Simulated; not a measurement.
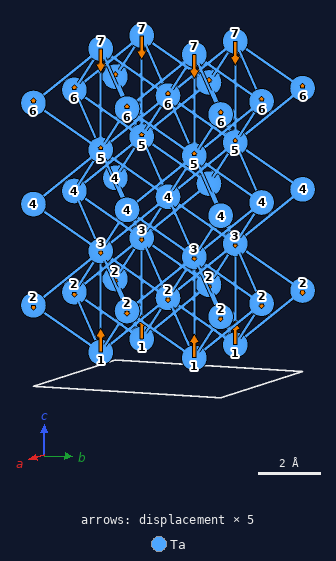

A relaxation of a slab of composition Ta (cut from the Im-3m phase). The starting structure is drawn; orange arrows show the displacements, 5 times their true length.

The picture is a ball-and-stick view of the 2 × 2 repeat of the cell, outlined in the plane, without the vacuum, seen slightly off an axis.

The slab is the (1 0 0) face of Ta.

Method: DFT PBE, scalar-relativistic, plane waves, PAW.

Input file:
```yaml
crystal:
  lattice:
    - [3.3190540256, 0.0, 0.0]
    - [0.0, 3.3190540256, 0.0]
    - [0.0, 0.0, 24.9571620767]
  atoms:
    - { symbol: Ta, position: [0.5, 0.5, 0.3005149374] }
    - { symbol: Ta, position: [0.0, 0.0, 0.3670099583] }
    - { symbol: Ta, position: [0.5, 0.5, 0.4335049791] }
    - { symbol: Ta, position: [0.0, 0.0, 0.5] }
    - { symbol: Ta, position: [0.5, 0.5, 0.5664950209] }
    - { symbol: Ta, position: [0.0, 0.0, 0.6329900417] }
    - { symbol: Ta, position: [0.5, 0.5, 0.6994850626] }
basis:
  ecutwfc: 420
kpoints:
  mp_grid: { grid: [10, 10, 1] }
hamiltonian:
  xc: pbe
scf:
  occupations: { method: gaussian, width: 0.1 }
output:
  forces: true
  eigenvalues: true
  write_density: true
  write_potential: true
  elf: true
  volumetric_format: npy
relax:
  adjacent_minimum: "off"
  f_tol: 0.02
  max_steps: 60
efield:
  axis: 3
  dipole_correction: true
  ramp_width: 0.04
```

Launched with:
```bash
dft run input.yaml --threads 2 --pin off --max-ram 5120MiB --backend cpu --events-out ev --progress --plain --runs-dir out
```

> Describe the change and its energy.

The energy falls by 0.267 eV per cell of the calculation in 4 geometry steps. The largest force component goes from 1.2 to 0.0068 eV/Å. The largest moves relative to the structure's centre, 0.16 Å, are those of Ta1 and Ta7. Ta7 goes along the normal (−c). The cell stays as it was. Some distances before and after: Ta1–Ta3 3.319 → 3.124 Å, Ta1–Ta2 2.874 → 2.764 Å, Ta3–Ta5 3.319 → 3.384 Å, Ta2–Ta4 3.319 → 3.356 Å. Among the angles between lasting bonds that change: Ta2–Ta1–Ta2 109.5° → 116.2°, Ta2–Ta1–Ta2 70.5° → 73.8°.

Cost: a run of the PBE relaxation behind this (7 atoms in its input) needed 1.8 min (wall time) on 2 threads of Arm Neoverse V1, with a peak memory of 0.61 GiB. The host was shared, so the time is rough. The program was a development build.
